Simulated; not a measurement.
## Run report: LiRuSe2, geometry relaxation

LiRuSe2 (4 atoms in the cell), set up with DFT, gga, plane waves, PAW.

The structure was made by a generator, so it may or may not be a known phase.

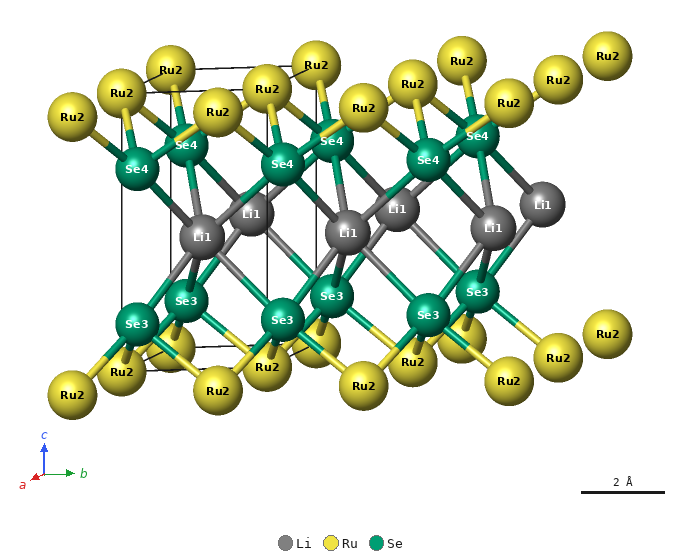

Figure 1. The starting structure (ball-and-stick view of the cell of the calculation, repeated 2 × 3 × 1, seen slightly off an axis; atoms are numbered from 1 in the order of the input).

The input:
```yaml
crystal:
  lattice:
    - [3.5707900994, 0.0, 0.0]
    - [-1.7853950497, 3.0923949377, 0.0]
    - [0.0, 0.0, 6.8019500105]
  atoms:
    - { symbol: Li, position: [0.3333333333, 0.6666666667, 0.5] }
    - { symbol: Ru, position: [0.0, 0.0, 0.0] }
    - { symbol: Se, position: [0.6666666667, 0.3333333333, 0.220736164] }
    - { symbol: Se, position: [0.6666666667, 0.3333333333, 0.779263836] }
basis:
  ecutwfc: 420
kpoints:
  mp_grid: { grid: [18, 18, 8] }
hamiltonian:
  xc: gga
scf:
  occupations: { method: gaussian, width: 0.1 }
  max_iter: 50
output:
  forces: true
  eigenvalues: true
  stress: true
relax:
  adjacent_minimum: "off"
  f_tol: 0.01
  max_steps: 80
  cell: { stress_tol: 0.05 }
```

Run on 1 thread of Arm Neoverse V2, 24 GiB of memory available, shared host.

Launched with:
```bash
dft run input.yaml --threads 1 --pin off --max-ram 2560MiB --backend cpu --events-out ev --progress --plain --runs-dir out
```

What the program printed:
```
Error: YAML parse error: error: line 16 column 7: hamiltonian.xc: unknown variant `gga`, expected one of `lda`, `lda-pw`, `pw92`, `pbe`, `pbesol`, `rpbe`, `revpbe`, `blyp`, `pbe0`, `revpbe0`, `b3lyp`, `b3lyp5`, `hse06`, `wpbeh`, `hiss`, `lc_wpbe`, `cam_b3lyp`, `hf`, `r2scan`, `r2scanh`, `r2scan0`, `r2scan50`
  --> <input>:16:7
   |
14 |   mp_grid: { grid: [18, 18, 8] }
15 | hamiltonian:
16 |   xc: gga
   |       ^ hamiltonian.xc: unknown variant `gga`, expected one of `lda`, `lda-pw`, `pw92`, `pbe`, `pbesol`, `rpbe`, `revpbe`, `blyp`, `pbe0`, `revpbe0`, `b3lyp`, `b3lyp5`, `hse06`, `wpbeh`, `hiss`, `lc_wpbe`, `cam_b3lyp`, `hf`, `r2scan`, `r2scanh`, `r2scan0`, `r2scan50`
17 | scf:
18 |   occupations: { method: gaussian, width: 0.1 }
   |
```

Outcome:

```tsv
quantity	value
outcome	refused by the program
space group (tolerance 0.01 Å)	P-6m2 (187)
```

What went wrong:

This input holds a deliberate fault: an unknown functional (`hamiltonian.xc`). The program refused the input: “YAML parse error: error: line 16 column 7: hamiltonian.xc: unknown variant `gga`, expected one of `lda`, `lda-pw`, `pw92`, `pbe`, `pbesol`, `rpbe`, `revpbe`, `blyp`, `pbe0`, `revpbe0`, `b3lyp`, `b3lyp5`, `hse06`, `wpbeh`, `hiss`, `lc_wpbe`, `cam_b3lyp`, `hf`, `r2scan`, `r2scanh`, `r2scan0`, `r2scan50` --> …”

The run behind this (4 atoms in its input) lasted 0.02 s of wall time on one thread of Arm Neoverse V2. The machine was shared, and the program was a development build.
